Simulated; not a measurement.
# Na3Hg3N2: from a guess to a relaxed structure

The task: take a trial cell of Na3Hg3N2 to zero force and stress.

Method: DFT PBE, scalar-relativistic, plane waves, PAW.

## Step 1: The system as given

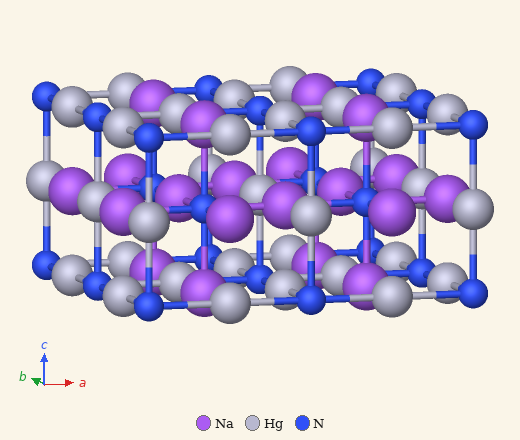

The starting structure, seen slightly off an axis (sodium purple, mercury light grey, nitrogen blue). 2×2×1 cells are drawn. Atoms on the faces are drawn again on the opposite ones.

Structure file:

```cif
data_structure
_symmetry_space_group_name_H-M 'P 1'
_symmetry_Int_Tables_number 1
_cell_length_a 4.5967
_cell_length_b 4.5967
_cell_length_c 4.5967
_cell_angle_alpha 90.000
_cell_angle_beta 90.000
_cell_angle_gamma 90.000
_cell_volume 97.12
loop_
_atom_site_label
_atom_site_type_symbol
_atom_site_fract_x
_atom_site_fract_y
_atom_site_fract_z
_atom_site_occupancy
Na1 Na 0.00000 0.50000 0.50000 1
Na2 Na 0.50000 0.00000 0.50000 1
Na3 Na 0.50000 0.50000 0.00000 1
Hg1 Hg 0.50000 0.00000 0.00000 1
Hg2 Hg 0.00000 0.50000 0.00000 1
Hg3 Hg 0.00000 0.00000 0.50000 1
N1 N 0.50000 0.50000 0.50000 1
N2 N 0.00000 0.00000 0.00000 1
```

A structure generator made this guess: random cell by space group and Wyckoff sites (Pm-3m, No. 221). Its size is a rough estimate.

## Step 2: Probe: one point on a coarse mesh

Contents of input.yaml:

```yaml
crystal:
  lattice:
    - [4.59666375, 0.0, 0.0]
    - [0.0, 4.59666375, 0.0]
    - [0.0, 0.0, 4.59666375]
  atoms:
    - { symbol: Na, position: [0.0, 0.5, 0.5] }
    - { symbol: Na, position: [0.5, 0.0, 0.5] }
    - { symbol: Na, position: [0.5, 0.5, 0.0] }
    - { symbol: Hg, position: [0.5, 0.0, 0.0] }
    - { symbol: Hg, position: [0.0, 0.5, 0.0] }
    - { symbol: Hg, position: [0.0, 0.0, 0.5] }
    - { symbol: "N", position: [0.5, 0.5, 0.5] }
    - { symbol: "N", position: [0.0, 0.0, 0.0] }
basis:
  ecutwfc: 420
kpoints:
  mp_grid: { grid: [4, 4, 4] }
hamiltonian:
  xc: pbe
scf:
  occupations: { method: gaussian, width: 0.1 }
  lower_state_search: "off"
output:
  forces: true
  stress: true
  eigenvalues: true
```

On the command line:

```
$ dft run input.yaml --threads 1 --pin off --max-ram 2048MiB --backend cpu --events-out ev --progress --plain --runs-dir out
```

What it wrote, cut to the lines that bear on the results:

```text
Warning: RAYON_NUM_THREADS=1 ignored (pool sized by the plan → 1); use --threads N
[...]
Pseudopotentials: kind: paw
Pseudopotential: Na, paw, valence charge 9, recommended cutoff 420 eV (normal), Na.paw
Pseudopotential: Hg, paw, valence charge 20, recommended cutoff 420 eV (normal), Hg.paw
Pseudopotential: N, paw, valence charge 5, recommended cutoff 420 eV (normal), N.paw
Functional definition: PBE
[...]
Crystal: 8 atoms, lattice volume = 97.124 Å³
Basis set: ecut = 420 eV, 1935 PW (Γ), exchange–correlation on 64×64×64 points (8 copies of the dense FFT grid, shifted against one another)
Bands: 59, of which v1, the nominal top of the filled ones, is band 49 counted from 1 (48 counted from 0)
Symmetry: 48 space group operations
[...]
Entropy (-TS):   -0.005486 eV (-0.686 meV/atom)
Fermi energy:    17.000743 eV
[...]
--- Forces (eV/Å), atoms counted from 1 ---
  atom   1  Na     0.00000000     0.00000000     0.00000000
  atom   2  Na     0.00000000    -0.00000000     0.00000000
  atom   3  Na     0.00000000    -0.00000000     0.00000000
  atom   4  Hg     0.00000000    -0.00000000     0.00000000
  atom   5  Hg     0.00000000     0.00000000    -0.00000000
  atom   6  Hg     0.00000000    -0.00000000     0.00000000
  atom   7  N      0.00000000    -0.00000000     0.00000000
  atom   8  N     -0.00000000     0.00000000    -0.00000000
[...]
--- Stress (GPa, compression-positive) ---
       68.308775       0.000000       0.000000
        0.000000      68.308775       0.000000
       -0.000000       0.000000      68.308775
  P = ⅓ Tr σ = 68.3088 GPa (683.088 kbar)
--- Band table (eV; the first three rows and the last of 10) ---
[...]
```

Run time: 3.4 s. Hardware: 1 thread of Arm Neoverse V1, shared host; peak memory 0.36 GiB.

Read-out: pressure 68.3 GPa, largest force 0.00 eV/Å, gap on this mesh none (metal). A guess like this is first relaxed loosely on the coarse mesh.

(Part 1 of 3 ends here.)
